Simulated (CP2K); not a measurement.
# O 1s spectrum of phosphoric acid

The O K edge of one free molecule of phosphoric acid (PH₃O₄), computed by linear-response time-dependent DFT in CP2K (PBE with 45 % exact exchange, aug-cc-pVDZ basis) at a relaxed geometry; the core level is corrected by the GW2X method. Each line is drawn as a Gaussian of 0.5 eV full width. Dashed lines mark the ionisation thresholds.

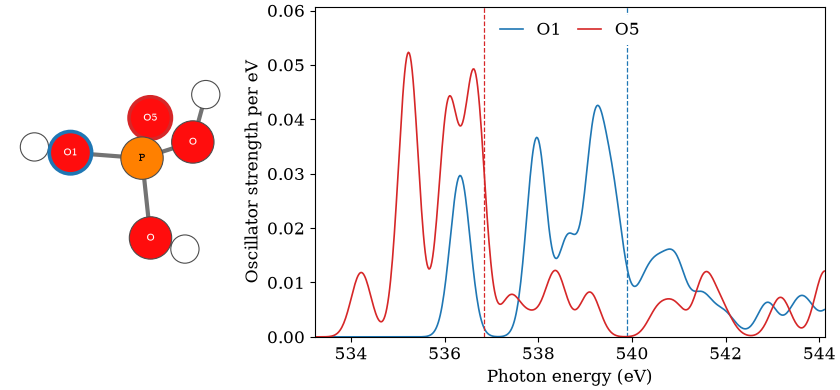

The first maxima lie at 534.2 eV, a weak one, for O5 (bonded to P) and 536.3 eV for O1 (bonded to P and H). The level of O1 is the deepest: its ionisation energy, 539.9 eV, exceeds that of O5 by 3.1 eV. O1 stands for three atoms with the same bonds; the curves are for one atom. Measured lines are widened by vibrations, which aren't included, and lines and thresholds may lie up to about 3 eV away. Past the threshold the finite basis replaces the continuum by separate lines, which shouldn't be read one by one.

Run time: 16 s on 2 threads of Arm Neoverse V2, shared host (CP2K, core-level spectrum, PBEh(45%), all-electron, H3O4P, 8 atoms, basis aug-cc-pVDZ).
